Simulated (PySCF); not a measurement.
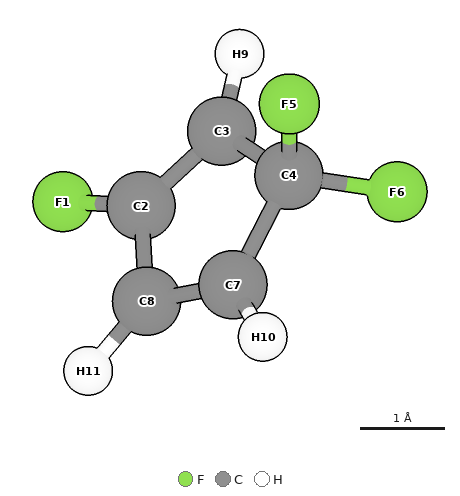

**Figure 1.** The structure as given in the input (ball-and-stick view, seen at a tilt; atoms are numbered from 1 in the order of the input).

**Two runs on C5H3F3**

System: C5H3F3, SMILES FC1=CC(F)(F)C=C1.
Method of run A: TDDFT PBE0/def2-SVPD, vertical, gas phase, core orbitals frozen in the response (PySCF 2.14.0).

The geometry comes from this level: PBE0-D3(BJ)/def2-SVP. Text and figures count atoms from 1; the logs count them from 0 in places.

**The input, run A**
```
{"job": {"kind": "uv", "xc": "PBE0", "basis": "def2-SVPD", "ip": true}, "charge": 0, "multiplicity": 1}
F      2.332301    -0.094061    -1.147563
C      1.155456    -0.077965    -0.559853
C      0.498681    -1.112357    -0.028699
C     -0.798977    -0.559140     0.507779
F     -0.926732    -0.763111     1.840727
F     -1.874086    -1.142950    -0.071704
C     -0.749763     0.928039     0.191669
C      0.400641     1.192573    -0.432254
H      0.788307    -2.159145     0.021481
H     -1.555260     1.609542     0.463691
H      0.764718     2.152053    -0.800284
```

The first line tells a small driver script what to run in PySCF; the rest is the geometry in Å.

Launched with:
```bash
OMP_NUM_THREADS=1 python <driver script> task.json out
```

Hardware: 1 CPU thread, shared host.

**Output (run A)**
```
coarse grid: 10552 points
cycle   1  E = -490.7949128775  dE =  1.376e+00  |g| = 7.397e-01  |ddm| = 5.560e+00
cycle   2  E = -490.7110422838  dE =  8.387e-02  |g| = 1.037e+00  |ddm| = 1.936e+00
cycle   3  E = -490.8936065716  dE = -1.826e-01  |g| = 9.640e-02  |ddm| = 1.130e+00
cycle   4  E = -490.8954227779  dE = -1.816e-03  |g| = 3.560e-02  |ddm| = 2.654e-01
cycle   5  E = -490.8956909847  dE = -2.682e-04  |g| = 1.522e-02  |ddm| = 9.793e-02
cycle   6  E = -490.8957455567  dE = -5.457e-05  |g| = 4.006e-03  |ddm| = 3.159e-02
cycle   7  E = -490.8957493174  dE = -3.761e-06  |g| = 6.410e-04  |ddm| = 6.208e-03
final grid: 106968 points
cycle   8  E = -490.9633883675  dE = -2.786e-05  |g| = 7.077e-03  |ddm| = 8.897e-02
cycle   9  E = -490.9633781178  dE =  1.025e-05  |g| = 1.056e-02  |ddm| = 2.242e-02
cycle  10  E = -490.9633988141  dE = -2.070e-05  |g| = 7.028e-04  |ddm| = 1.236e-02
cycle  11  E = -490.9633989133  dE = -9.921e-08  |g| = 1.910e-04  |ddm| = 1.208e-03
cycle  12  E = -490.9633989188  dE = -5.509e-09  |g| = 9.882e-05  |ddm| = 5.311e-04
cycle  13  E = -490.9633989210  dE = -2.224e-09  |g| = 2.470e-05  |ddm| = 1.884e-04
cycle  14  E = -490.9633989212  dE = -1.381e-10  |g| = 7.794e-06  |ddm| = 5.599e-05
converged SCF energy = -490.9633989212

Static polarisability (au): isotropic 56.070, principal 41.406 59.091 67.712

Singlet excitations
state   eV       nm        f      main configurations
  1   4.2915    288.9   0.03714   H->L 0.99
  2   6.1501    201.6   0.00007   H-1->L 0.99
  3   6.8135    182.0   0.04215   H-2->L 0.69, H->L+3 0.30
  4   7.0406    176.1   0.00001   H->L+1 0.95
  5   7.2598    170.8   0.01121   H->L+2 0.91
  6   7.3605    168.4   0.00104   H-3->L 0.98
  7   7.7321    160.3   0.00807   H->L+4 0.92
  8   7.8651    157.6   0.00747   H->L+5 0.89
  9   8.1413    152.3   0.00628   H-4->L 0.94
 10   8.2897    149.6   0.17511   H-5->L 0.59, H->L+3 0.27, H-2->L 0.10

Triplet excitations (Tamm-Dancoff, eV): 2.5239 4.7841 5.7960 6.7114
Vertical ionisation energy (delta-SCF) = 9.3979 eV
Vertical electron affinity (delta-SCF) = 0.0895 eV
```

The input of run B differs as follows (lines with − go, lines with + come):
```diff
-"basis": "def2-SVPD"
-"ip": true
+"basis": "6-31G*"
```

What does this change do to the results?

The total energy of run B is 203.7 kcal/mol lower, which measures the change of settings and not a stability. The HOMO goes from −7.29 to −6.84 eV. The LUMO goes from −2.07 to −1.53 eV. The dipole moment goes from 1.75 to 1.60 D. The lowest excitation goes from 4.29 to 4.39 eV. The strongest computed line goes from 8.29 to 8.96 eV (the strongest in each run, whichever transition that is). Diffuse functions give room to the loosely bound empty orbitals, which lowers the LUMO. The number of SCF iterations is the same. The basis functions go from 193 to 118.

**Output (run B)**
```
coarse grid: 10552 points
cycle   1  E = -491.1902077886  dE =  1.443e+00  |g| = 8.266e-01  |ddm| = 3.435e+00
cycle   2  E = -491.0886441513  dE =  1.016e-01  |g| = 1.156e+00  |ddm| = 1.378e+00
cycle   3  E = -491.3103722002  dE = -2.217e-01  |g| = 9.249e-02  |ddm| = 8.553e-01
cycle   4  E = -491.3122588134  dE = -1.887e-03  |g| = 2.917e-02  |ddm| = 1.164e-01
cycle   5  E = -491.3124270492  dE = -1.682e-04  |g| = 1.438e-02  |ddm| = 3.765e-02
cycle   6  E = -491.3124768565  dE = -4.981e-05  |g| = 3.408e-03  |ddm| = 1.483e-02
cycle   7  E = -491.3124795929  dE = -2.736e-06  |g| = 8.010e-04  |ddm| = 3.436e-03
final grid: 106968 points
cycle   8  E = -491.2879680866  dE = -2.397e-05  |g| = 8.707e-03  |ddm| = 2.075e-02
cycle   9  E = -491.2879530066  dE =  1.508e-05  |g| = 1.298e-02  |ddm| = 1.743e-02
cycle  10  E = -491.2879834211  dE = -3.041e-05  |g| = 7.692e-04  |ddm| = 1.049e-02
cycle  11  E = -491.2879835451  dE = -1.239e-07  |g| = 2.861e-04  |ddm| = 9.798e-04
cycle  12  E = -491.2879835614  dE = -1.638e-08  |g| = 1.221e-04  |ddm| = 3.709e-04
cycle  13  E = -491.2879835650  dE = -3.606e-09  |g| = 2.334e-05  |ddm| = 1.185e-04
cycle  14  E = -491.2879835651  dE = -1.030e-10  |g| = 1.030e-05  |ddm| = 2.491e-05
converged SCF energy = -491.2879835651

Static polarisability (au): isotropic 45.453, principal 26.191 50.851 59.318

Singlet excitations
state   eV       nm        f      main configurations
  1   4.3948    282.1   0.03776   H->L 0.99
  2   6.0719    204.2   0.00000   H-1->L 0.99
  3   6.9239    179.1   0.04920   H-2->L 0.73, H->L+1 0.26
  4   7.3810    168.0   0.00052   H-3->L 0.99
  5   8.0377    154.3   0.00026   H->L+2 0.95
  6   8.1291    152.5   0.00802   H-4->L 0.93
  7   8.1400    152.3   0.01420   H-5->L 0.93
  8   8.8133    140.7   0.02576   H-6->L 0.96
  9   8.9608    138.4   0.43764   H->L+1 0.62, H-2->L 0.22
 10   9.1267    135.8   0.00150   H-7->L 0.93

Triplet excitations (Tamm-Dancoff, eV): 2.5521 4.8252 5.7147 6.8707
```

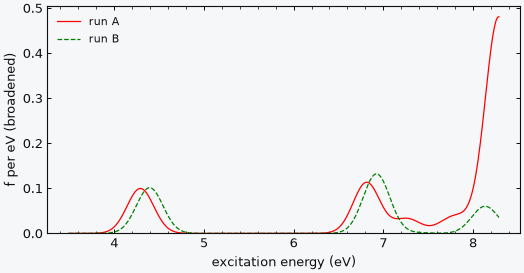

**Figure 2.** Absorption of the two runs from their computed states, each broadened by a Gaussian of 0.35 eV full width; the range ends where the shorter list of states ends.

**The two runs side by side**

```csv
quantity,run A,run B
outcome,converged,converged
total energy (hartree),−490.963399,−491.287984
HOMO (eV),−7.29,−6.84
LUMO (eV),−2.07,−1.53
dipole moment (D),1.75,1.60
lowest excitation (eV),4.29,4.39
SCF iterations,14,14
strongest computed line (eV),8.29,8.96
basis functions,193,118
wall time (shared host),1.8 min,18 s
```
